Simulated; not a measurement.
## Molecular dynamics, with input and output: C2H10OSi (part 1 of 5)

- system: C2H10OSi
- method: RKS BLYP/def2-SVP

It belongs to a series of runs on one base structure; here: dynamics from the highest image of the converged band. Figures and captions count atoms from 1; the log counts them from 0 in places.

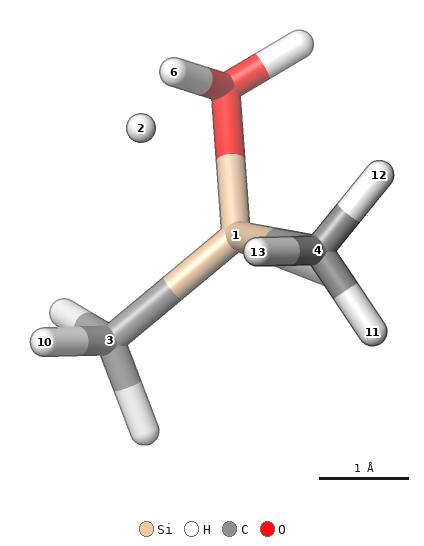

The starting structure (stick view, seen at a tilt; atoms are numbered from 1 in the order of the input).

### Input
```yaml
crystal:
  periodic: [false, false, false]
  atoms:
    - { symbol: Si, position_ang: [-0.117693, 0.184491, 0.199174] }
    - { symbol: H, position_ang: [1.538232, -0.312623, -0.319995] }
    - { symbol: C, position_ang: [-0.53442, -1.53774, 0.874532] }
    - { symbol: C, position_ang: [-0.529112, 0.568041, -1.623738] }
    - { symbol: H, position_ang: [-1.100757, 1.106242, 0.914896] }
    - { symbol: H, position_ang: [1.832283, 0.487189, 0.431734] }
    - { symbol: O, position_ang: [1.298513, 1.09139, 1.244862] }
    - { symbol: H, position_ang: [-1.634948, -1.660776, 0.952413] }
    - { symbol: H, position_ang: [-0.113084, -1.649219, 1.895047] }
    - { symbol: H, position_ang: [-0.119039, -2.347754, 0.243186] }
    - { symbol: H, position_ang: [-1.628729, 0.655808, -1.752639] }
    - { symbol: H, position_ang: [-0.086994, 1.543916, -1.918009] }
    - { symbol: H, position_ang: [-0.134238, -0.200501, -2.317409] }
    - { symbol: H, position_ang: [1.330188, 2.071438, 1.176046] }
basis:
  gaussian: { orbitals: def2-SVP }
hamiltonian:
  xc: blyp
md:
  timestep: 0.5
  n_steps: 200
  ensemble: nve
  temperature: 300.0
  initial_velocities: maxwell_boltzmann
  seed: 9955
```

Machine: 2 threads of AMD EPYC (Zen 4), 16 GiB of memory available, shared host.

Command:
```bash
dft run input.yaml --threads 2 --pin off --max-ram 3072MiB --backend cpu --events-out ev --progress --plain --runs-dir out
```

### Output
```
Engine: dft, x86_64-unknown-linux-gnu
Functional definition: BLYP
  parameter beta = 0.0042
  parameter a = 0.04918
  parameter b = 0.132
  parameter c = 0.2533
  parameter d = 0.349
  exchange = b88_x(beta = beta)
  correlation = lyp_c(a = a, b = b, c = c, d = d)
1235 factors; their error is unknown
mean field evaluation 1: about -12135.5431 eV, gradient 8.7e1 eV
mean field evaluation 2: about -12103.4123 eV, gradient 1.4e2 eV
mean field evaluation 4: about -12152.2000 eV, gradient 1.1e1 eV
mean field evaluation 8: about -12152.4874 eV, gradient 3.6e-1 eV
mean field evaluation 16: about -12152.4261 eV, gradient 6.8e-4 eV
mean field -12152.42608407 eV, -446.5934213793 hartree, gradient 5.0e-5 eV, S^2 0.000000; 0 other end points of the search recorded, 0 dependent functions left out
the calculation of the forces begins
reference -12152.42643058 eV, -446.5934341135 hartree; 22, 22 occupied and 88, 88 virtual orbitals, 1235 factors
md step     0: t =     0.00 fs  T =   300.0 K  F+E_penalty+E_count = -12152.42608407 eV  E_kin = 0.465336 eV  conserved = -12151.96074807 eV  (28 SCF iters)
these checks for a lower state are left out or cut short: starts, cluster_reference, orbital_swaps, neighbouring_geometries, increment
1235 factors; their error is unknown
mean field -12152.41230954 eV, -446.5929151746 hartree, gradient 1.5e-5 eV, S^2 0.000000; 0 other end points of the search recorded, 0 dependent functions left out
the calculation of the forces begins
reference -12152.41265682 eV, -446.5929279370 hartree; 22, 22 occupied and 88, 88 virtual orbitals, 1235 factors
md step     1: t =     0.50 fs  T =   291.4 K  F+E_penalty+E_count = -12152.41230954 eV  E_kin = 0.451947 eV  conserved = -12151.96036291 eV  (31 SCF iters)
[... from here on the SCF iterations and repeated set-up lines of each step are left out, up to the last step ...]
md step     2: t =     1.00 fs  T =   268.6 K  F+E_penalty+E_count = -12152.37618165 eV  E_kin = 0.416604 eV  conserved = -12151.95957762 eV  (30 SCF iters)
md step     3: t =     1.50 fs  T =   239.2 K  F+E_penalty+E_count = -12152.32975660 eV  E_kin = 0.371085 eV  conserved = -12151.95867193 eV  (30 SCF iters)
md step     4: t =     2.00 fs  T =   212.2 K  F+E_penalty+E_count = -12152.28713989 eV  E_kin = 0.329217 eV  conserved = -12151.95792307 eV  (32 SCF iters)
md step     5: t =     2.50 fs  T =   195.0 K  F+E_penalty+E_count = -12152.26003921 eV  E_kin = 0.302484 eV  conserved = -12151.95755553 eV  (31 SCF iters)
md step     6: t =     3.00 fs  T =   191.2 K  F+E_penalty+E_count = -12152.25420098 eV  E_kin = 0.296523 eV  conserved = -12151.95767842 eV  (32 SCF iters)
md step     7: t =     3.50 fs  T =   199.5 K  F+E_penalty+E_count = -12152.26770132 eV  E_kin = 0.309457 eV  conserved = -12151.95824401 eV  (31 SCF iters)
md step     8: t =     4.00 fs  T =   214.5 K  F+E_penalty+E_count = -12152.29170319 eV  E_kin = 0.332640 eV  conserved = -12151.95906289 eV  (30 SCF iters)
md step     9: t =     4.50 fs  T =   228.0 K  F+E_penalty+E_count = -12152.31345713 eV  E_kin = 0.353595 eV  conserved = -12151.95986169 eV  (30 SCF iters)
md step    10: t =     5.00 fs  T =   232.3 K  F+E_penalty+E_count = -12152.32067252 eV  E_kin = 0.360330 eV  conserved = -12151.96034235 eV  (31 SCF iters)
md step    11: t =     5.50 fs  T =   223.1 K  F+E_penalty+E_count = -12152.30625005 eV  E_kin = 0.345999 eV  conserved = -12151.96025108 eV  (30 SCF iters)
md step    12: t =     6.00 fs  T =   201.6 K  F+E_penalty+E_count = -12152.27214360 eV  E_kin = 0.312636 eV  conserved = -12151.95950802 eV  (31 SCF iters)
md step    13: t =     6.50 fs  T =   175.3 K  F+E_penalty+E_count = -12152.23028472 eV  E_kin = 0.271909 eV  conserved = -12151.95837585 eV  (31 SCF iters)
md step    14: t =     7.00 fs  T =   155.3 K  F+E_penalty+E_count = -12152.19826105 eV  E_kin = 0.240816 eV  conserved = -12151.95744534 eV  (31 SCF iters)
md step    15: t =     7.50 fs  T =   150.3 K  F+E_penalty+E_count = -12152.19037875 eV  E_kin = 0.233136 eV  conserved = -12151.95724229 eV  (31 SCF iters)
md step    16: t =     8.00 fs  T =   162.6 K  F+E_penalty+E_count = -12152.20992888 eV  E_kin = 0.252159 eV  conserved = -12151.95776976 eV  (31 SCF iters)
md step    17: t =     8.50 fs  T =   187.3 K  F+E_penalty+E_count = -12152.24904770 eV  E_kin = 0.290495 eV  conserved = -12151.95855317 eV  (31 SCF iters)
md step    18: t =     9.00 fs  T =   216.9 K  F+E_penalty+E_count = -12152.29556964 eV  E_kin = 0.336446 eV  conserved = -12151.95912324 eV  (28 SCF iters)
md step    19: t =     9.50 fs  T =   245.5 K  F+E_penalty+E_count = -12152.34016628 eV  E_kin = 0.380832 eV  conserved = -12151.95933456 eV  (31 SCF iters)
md step    20: t =    10.00 fs  T =   270.6 K  F+E_penalty+E_count = -12152.37897915 eV  E_kin = 0.419682 eV  conserved = -12151.95929676 eV  (31 SCF iters)
md step    21: t =    10.50 fs  T =   292.2 K  F+E_penalty+E_count = -12152.41234470 eV  E_kin = 0.453177 eV  conserved = -12151.95916733 eV  (31 SCF iters)
md step    22: t =    11.00 fs  T =   311.7 K  F+E_penalty+E_count = -12152.44253544 eV  E_kin = 0.483511 eV  conserved = -12151.95902419 eV  (30 SCF iters)
md step    23: t =    11.50 fs  T =   331.1 K  F+E_penalty+E_count = -12152.47246771 eV  E_kin = 0.513607 eV  conserved = -12151.95886042 eV  (30 SCF iters)
md step    24: t =    12.00 fs  T =   352.6 K  F+E_penalty+E_count = -12152.50559302 eV  E_kin = 0.546949 eV  conserved = -12151.95864368 eV  (31 SCF iters)
md step    25: t =    12.50 fs  T =   378.9 K  F+E_penalty+E_count = -12152.54613414 eV  E_kin = 0.587738 eV  conserved = -12151.95839660 eV  (31 SCF iters)
md step    26: t =    13.00 fs  T =   412.8 K  F+E_penalty+E_count = -12152.59852692 eV  E_kin = 0.640283 eV  conserved = -12151.95824385 eV  (31 SCF iters)
md step    27: t =    13.50 fs  T =   455.8 K  F+E_penalty+E_count = -12152.66543814 eV  E_kin = 0.707067 eV  conserved = -12151.95837143 eV  (31 SCF iters)
md step    28: t =    14.00 fs  T =   506.9 K  F+E_penalty+E_count = -12152.74508820 eV  E_kin = 0.786221 eV  conserved = -12151.95886680 eV  (30 SCF iters)
md step    29: t =    14.50 fs  T =   561.3 K  F+E_penalty+E_count = -12152.83022748 eV  E_kin = 0.870684 eV  conserved = -12151.95954382 eV  (31 SCF iters)
md step    30: t =    15.00 fs  T =   613.2 K  F+E_penalty+E_count = -12152.91110411 eV  E_kin = 0.951122 eV  conserved = -12151.95998164 eV  (31 SCF iters)
md step    31: t =    15.50 fs  T =   658.7 K  F+E_penalty+E_count = -12152.98160416 eV  E_kin = 1.021735 eV  conserved = -12151.95986907 eV  (31 SCF iters)
md step    32: t =    16.00 fs  T =   699.0 K  F+E_penalty+E_count = -12153.04353716 eV  E_kin = 1.084170 eV  conserved = -12151.95936733 eV  (31 SCF iters)
md step    33: t =    16.50 fs  T =   738.3 K  F+E_penalty+E_count = -12153.10414515 eV  E_kin = 1.145142 eV  conserved = -12151.95900303 eV  (31 SCF iters)
md step    34: t =    17.00 fs  T =   779.7 K  F+E_penalty+E_count = -12153.16857804 eV  E_kin = 1.209474 eV  conserved = -12151.95910398 eV  (31 SCF iters)
md step    35: t =    17.50 fs  T =   822.5 K  F+E_penalty+E_count = -12153.23521071 eV  E_kin = 1.275739 eV  conserved = -12151.95947122 eV  (31 SCF iters)
md step    36: t =    18.00 fs  T =   863.0 K  F+E_penalty+E_count = -12153.29835080 eV  E_kin = 1.338658 eV  conserved = -12151.95969246 eV  (31 SCF iters)
md step    37: t =    18.50 fs  T =   899.1 K  F+E_penalty+E_count = -12153.35418189 eV  E_kin = 1.394590 eV  conserved = -12151.95959195 eV  (29 SCF iters)
md step    38: t =    19.00 fs  T =   931.1 K  F+E_penalty+E_count = -12153.40358914 eV  E_kin = 1.444291 eV  conserved = -12151.95929771 eV  (31 SCF iters)
md step    39: t =    19.50 fs  T =   961.6 K  F+E_penalty+E_count = -12153.45058568 eV  E_kin = 1.491564 eV  conserved = -12151.95902170 eV  (31 SCF iters)
md step    40: t =    20.00 fs  T =   993.1 K  F+E_penalty+E_count = -12153.49929602 eV  E_kin = 1.540429 eV  conserved = -12151.95886699 eV  (30 SCF iters)
md step    41: t =    20.50 fs  T =  1027.4 K  F+E_penalty+E_count = -12153.55234625 eV  E_kin = 1.593548 eV  conserved = -12151.95879829 eV  (30 SCF iters)
md step    42: t =    21.00 fs  T =  1065.3 K  F+E_penalty+E_count = -12153.61116362 eV  E_kin = 1.652404 eV  conserved = -12151.95875976 eV  (31 SCF iters)
md step    43: t =    21.50 fs  T =  1107.4 K  F+E_penalty+E_count = -12153.67651781 eV  E_kin = 1.717692 eV  conserved = -12151.95882581 eV  (31 SCF iters)
md step    44: t =    22.00 fs  T =  1152.8 K  F+E_penalty+E_count = -12153.74726350 eV  E_kin = 1.788076 eV  conserved = -12151.95918741 eV  (31 SCF iters)
md step    45: t =    22.50 fs  T =  1197.7 K  F+E_penalty+E_count = -12153.81765818 eV  E_kin = 1.857756 eV  conserved = -12151.95990172 eV  (31 SCF iters)
md step    46: t =    23.00 fs  T =  1235.3 K  F+E_penalty+E_count = -12153.87684057 eV  E_kin = 1.916163 eV  conserved = -12151.96067745 eV  (31 SCF iters)
md step    47: t =    23.50 fs  T =  1258.7 K  F+E_penalty+E_count = -12153.91338848 eV  E_kin = 1.952384 eV  conserved = -12151.96100403 eV  (31 SCF iters)
md step    48: t =    24.00 fs  T =  1265.2 K  F+E_penalty+E_count = -12153.92299071 eV  E_kin = 1.962470 eV  conserved = -12151.96052060 eV  (31 SCF iters)
md step    49: t =    24.50 fs  T =  1260.0 K  F+E_penalty+E_count = -12153.91374416 eV  E_kin = 1.954423 eV  conserved = -12151.95932101 eV  (31 SCF iters)
md step    50: t =    25.00 fs  T =  1254.8 K  F+E_penalty+E_count = -12153.90441782 eV  E_kin = 1.946387 eV  conserved = -12151.95803123 eV  (31 SCF iters)
md step    51: t =    25.50 fs  T =  1261.8 K  F+E_penalty+E_count = -12153.91474125 eV  E_kin = 1.957238 eV  conserved = -12151.95750374 eV  (30 SCF iters)
md step    52: t =    26.00 fs  T =  1285.9 K  F+E_penalty+E_count = -12153.95267153 eV  E_kin = 1.994516 eV  conserved = -12151.95815549 eV  (30 SCF iters)
md step    53: t =    26.50 fs  T =  1320.8 K  F+E_penalty+E_count = -12154.00828441 eV  E_kin = 2.048715 eV  conserved = -12151.95956983 eV  (29 SCF iters)
md step    54: t =    27.00 fs  T =  1353.2 K  F+E_penalty+E_count = -12154.05981001 eV  E_kin = 2.098922 eV  conserved = -12151.96088838 eV  (29 SCF iters)
md step    55: t =    27.50 fs  T =  1369.9 K  F+E_penalty+E_count = -12154.08640934 eV  E_kin = 2.124918 eV  conserved = -12151.96149114 eV  (29 SCF iters)
md step    56: t =    28.00 fs  T =  1364.6 K  F+E_penalty+E_count = -12154.07796129 eV  E_kin = 2.116721 eV  conserved = -12151.96123980 eV  (30 SCF iters)
md step    57: t =    28.50 fs  T =  1339.3 K  F+E_penalty+E_count = -12154.03777844 eV  E_kin = 2.077459 eV  conserved = -12151.96031989 eV  (29 SCF iters)
md step    58: t =    29.00 fs  T =  1302.9 K  F+E_penalty+E_count = -12153.97997432 eV  E_kin = 2.020883 eV  conserved = -12151.95909163 eV  (31 SCF iters)
md step    59: t =    29.50 fs  T =  1267.3 K  F+E_penalty+E_count = -12153.92369345 eV  E_kin = 1.965662 eV  conserved = -12151.95803158 eV  (30 SCF iters)
md step    60: t =    30.00 fs  T =  1242.9 K  F+E_penalty+E_count = -12153.88549895 eV  E_kin = 1.927922 eV  conserved = -12151.95757699 eV  (30 SCF iters)
md step    61: t =    30.50 fs  T =  1234.4 K  F+E_penalty+E_count = -12153.87262052 eV  E_kin = 1.914769 eV  conserved = -12151.95785182 eV  (31 SCF iters)
md step    62: t =    31.00 fs  T =  1239.4 K  F+E_penalty+E_count = -12153.88099425 eV  E_kin = 1.922385 eV  conserved = -12151.95860907 eV  (31 SCF iters)
md step    63: t =    31.50 fs  T =  1250.3 K  F+E_penalty+E_count = -12153.89890162 eV  E_kin = 1.939425 eV  conserved = -12151.95947704 eV  (29 SCF iters)
md step    64: t =    32.00 fs  T =  1258.8 K  F+E_penalty+E_count = -12153.91278823 eV  E_kin = 1.952623 eV  conserved = -12151.96016550 eV  (29 SCF iters)
md step    65: t =    32.50 fs  T =  1258.2 K  F+E_penalty+E_count = -12153.91214306 eV  E_kin = 1.951695 eV  conserved = -12151.96044792 eV  (30 SCF iters)
md step    66: t =    33.00 fs  T =  1246.3 K  F+E_penalty+E_count = -12153.89326408 eV  E_kin = 1.933135 eV  conserved = -12151.96012898 eV  (30 SCF iters)
md step    67: t =    33.50 fs  T =  1226.7 K  F+E_penalty+E_count = -12153.86200816 eV  E_kin = 1.902786 eV  conserved = -12151.95922196 eV  (30 SCF iters)
md step    68: t =    34.00 fs  T =  1208.6 K  F+E_penalty+E_count = -12153.83294309 eV  E_kin = 1.874752 eV  conserved = -12151.95819096 eV  (30 SCF iters)
md step    69: t =    34.50 fs  T =  1201.8 K  F+E_penalty+E_count = -12153.82195902 eV  E_kin = 1.864196 eV  conserved = -12151.95776304 eV  (30 SCF iters)
md step    70: t =    35.00 fs  T =  1210.3 K  F+E_penalty+E_count = -12153.83557731 eV  E_kin = 1.877332 eV  conserved = -12151.95824551 eV  (29 SCF iters)
md step    71: t =    35.50 fs  T =  1229.7 K  F+E_penalty+E_count = -12153.86661724 eV  E_kin = 1.907454 eV  conserved = -12151.95916278 eV  (29 SCF iters)
md step    72: t =    36.00 fs  T =  1251.6 K  F+E_penalty+E_count = -12153.90110820 eV  E_kin = 1.941348 eV  conserved = -12151.95975983 eV  (29 SCF iters)
md step    73: t =    36.50 fs  T =  1269.9 K  F+E_penalty+E_count = -12153.92945737 eV  E_kin = 1.969760 eV  conserved = -12151.95969734 eV  (29 SCF iters)
md step    74: t =    37.00 fs  T =  1284.6 K  F+E_penalty+E_count = -12153.95182992 eV  E_kin = 1.992619 eV  conserved = -12151.95921097 eV  (29 SCF iters)
md step    75: t =    37.50 fs  T =  1299.8 K  F+E_penalty+E_count = -12153.97494643 eV  E_kin = 2.016145 eV  conserved = -12151.95880191 eV  (29 SCF iters)
md step    76: t =    38.00 fs  T =  1319.0 K  F+E_penalty+E_count = -12154.00471814 eV  E_kin = 2.045927 eV  conserved = -12151.95879142 eV  (30 SCF iters)
md step    77: t =    38.50 fs  T =  1342.4 K  F+E_penalty+E_count = -12154.04135182 eV  E_kin = 2.082255 eV  conserved = -12151.95909710 eV  (29 SCF iters)
md step    78: t =    39.00 fs  T =  1367.3 K  F+E_penalty+E_count = -12154.08027361 eV  E_kin = 2.120852 eV  conserved = -12151.95942198 eV  (29 SCF iters)
md step    79: t =    39.50 fs  T =  1390.5 K  F+E_penalty+E_count = -12154.11634952 eV  E_kin = 2.156761 eV  conserved = -12151.95958870 eV  (29 SCF iters)
md step    80: t =    40.00 fs  T =  1410.0 K  F+E_penalty+E_count = -12154.14665841 eV  E_kin = 2.187017 eV  conserved = -12151.95964092 eV  (29 SCF iters)
md step    81: t =    40.50 fs  T =  1425.1 K  F+E_penalty+E_count = -12154.17013307 eV  E_kin = 2.210433 eV  conserved = -12151.95970010 eV  (30 SCF iters)
md step    82: t =    41.00 fs  T =  1435.2 K  F+E_penalty+E_count = -12154.18599012 eV  E_kin = 2.226209 eV  conserved = -12151.95978147 eV  (29 SCF iters)
md step    83: t =    41.50 fs  T =  1440.1 K  F+E_penalty+E_count = -12154.19358181 eV  E_kin = 2.233844 eV  conserved = -12151.95973786 eV  (31 SCF iters)
md step    84: t =    42.00 fs  T =  1440.9 K  F+E_penalty+E_count = -12154.19447379 eV  E_kin = 2.235083 eV  conserved = -12151.95939086 eV  (31 SCF iters)
md step    85: t =    42.50 fs  T =  1441.5 K  F+E_penalty+E_count = -12154.19470212 eV  E_kin = 2.235891 eV  conserved = -12151.95881126 eV  (31 SCF iters)
md step    86: t =    43.00 fs  T =  1447.2 K  F+E_penalty+E_count = -12154.20327109 eV  E_kin = 2.244827 eV  conserved = -12151.95844415 eV  (31 SCF iters)
md step    87: t =    43.50 fs  T =  1461.4 K  F+E_penalty+E_count = -12154.22551126 eV  E_kin = 2.266771 eV  conserved = -12151.95874005 eV  (30 SCF iters)
md step    88: t =    44.00 fs  T =  1481.0 K  F+E_penalty+E_count = -12154.25678675 eV  E_kin = 2.297207 eV  conserved = -12151.95957972 eV  (31 SCF iters)
md step    89: t =    44.50 fs  T =  1498.3 K  F+E_penalty+E_count = -12154.28432168 eV  E_kin = 2.323986 eV  conserved = -12151.96033580 eV  (30 SCF iters)
md step    90: t =    45.00 fs  T =  1505.7 K  F+E_penalty+E_count = -12154.29614681 eV  E_kin = 2.335586 eV  conserved = -12151.96056063 eV  (29 SCF iters)
md step    91: t =    45.50 fs  T =  1500.5 K  F+E_penalty+E_count = -12154.28778980 eV  E_kin = 2.327466 eV  conserved = -12151.96032365 eV  (29 SCF iters)
md step    92: t =    46.00 fs  T =  1484.0 K  F+E_penalty+E_count = -12154.26180780 eV  E_kin = 2.301923 eV  conserved = -12151.95988504 eV  (29 SCF iters)
md step    93: t =    46.50 fs  T =  1460.2 K  F+E_penalty+E_count = -12154.22429652 eV  E_kin = 2.264939 eV  conserved = -12151.95935802 eV  (29 SCF iters)
md step    94: t =    47.00 fs  T =  1434.0 K  F+E_penalty+E_count = -12154.18303474 eV  E_kin = 2.224251 eV  conserved = -12151.95878362 eV  (29 SCF iters)
md step    95: t =    47.50 fs  T =  1410.8 K  F+E_penalty+E_count = -12154.14661139 eV  E_kin = 2.188316 eV  conserved = -12151.95829563 eV  (30 SCF iters)
md step    96: t =    48.00 fs  T =  1395.3 K  F+E_penalty+E_count = -12154.12233429 eV  E_kin = 2.164241 eV  conserved = -12151.95809355 eV  (30 SCF iters)
md step    97: t =    48.50 fs  T =  1389.3 K  F+E_penalty+E_count = -12154.11324467 eV  E_kin = 2.154945 eV  conserved = -12151.95829935 eV  (29 SCF iters)
md step    98: t =    49.00 fs  T =  1390.8 K  F+E_penalty+E_count = -12154.11622364 eV  E_kin = 2.157339 eV  conserved = -12151.95888499 eV  (29 SCF iters)
md step    99: t =    49.50 fs  T =  1394.3 K  F+E_penalty+E_count = -12154.12238651 eV  E_kin = 2.162703 eV  conserved = -12151.95968380 eV  (29 SCF iters)
md step   100: t =    50.00 fs  T =  1392.1 K  F+E_penalty+E_count = -12154.11970626 eV  E_kin = 2.159279 eV  conserved = -12151.96042678 eV  (29 SCF iters)
md step   101: t =    50.50 fs  T =  1377.4 K  F+E_penalty+E_count = -12154.09733798 eV  E_kin = 2.136564 eV  conserved = -12151.96077398 eV  (30 SCF iters)
md step   102: t =    51.00 fs  T =  1347.7 K  F+E_penalty+E_count = -12154.05092024 eV  E_kin = 2.090491 eV  conserved = -12151.96042938 eV  (29 SCF iters)
md step   103: t =    51.50 fs  T =  1307.1 K  F+E_penalty+E_count = -12153.98687543 eV  E_kin = 2.027487 eV  conserved = -12151.95938860 eV  (30 SCF iters)
md step   104: t =    52.00 fs  T =  1266.1 K  F+E_penalty+E_count = -12153.92201217 eV  E_kin = 1.963874 eV  conserved = -12151.95813805 eV  (29 SCF iters)
md step   105: t =    52.50 fs  T =  1236.8 K  F+E_penalty+E_count = -12153.87587520 eV  E_kin = 1.918433 eV  conserved = -12151.95744191 eV  (29 SCF iters)
md step   106: t =    53.00 fs  T =  1225.9 K  F+E_penalty+E_count = -12153.85930751 eV  E_kin = 1.901573 eV  conserved = -12151.95773484 eV  (29 SCF iters)
md step   107: t =    53.50 fs  T =  1230.9 K  F+E_penalty+E_count = -12153.86796988 eV  E_kin = 1.909219 eV  conserved = -12151.95875113 eV  (29 SCF iters)
md step   108: t =    54.00 fs  T =  1241.9 K  F+E_penalty+E_count = -12153.88612570 eV  E_kin = 1.926318 eV  conserved = -12151.95980725 eV  (30 SCF iters)
md step   109: t =    54.50 fs  T =  1248.4 K  F+E_penalty+E_count = -12153.89684573 eV  E_kin = 1.936484 eV  conserved = -12151.96036220 eV  (30 SCF iters)
md step   110: t =    55.00 fs  T =  1244.4 K  F+E_penalty+E_count = -12153.89049046 eV  E_kin = 1.930186 eV  conserved = -12151.96030398 eV  (31 SCF iters)
md step   111: t =    55.50 fs  T =  1229.5 K  F+E_penalty+E_count = -12153.86694756 eV  E_kin = 1.907109 eV  conserved = -12151.95983878 eV  (32 SCF iters)
```

Run time: the BLYP/def2-SVP dynamics run behind this (14 atoms in its input) took 3.8 min (wall time) on 2 threads of AMD EPYC 9R14 (Zen 4). The machine was shared, so the time is rough. The program was a development build.
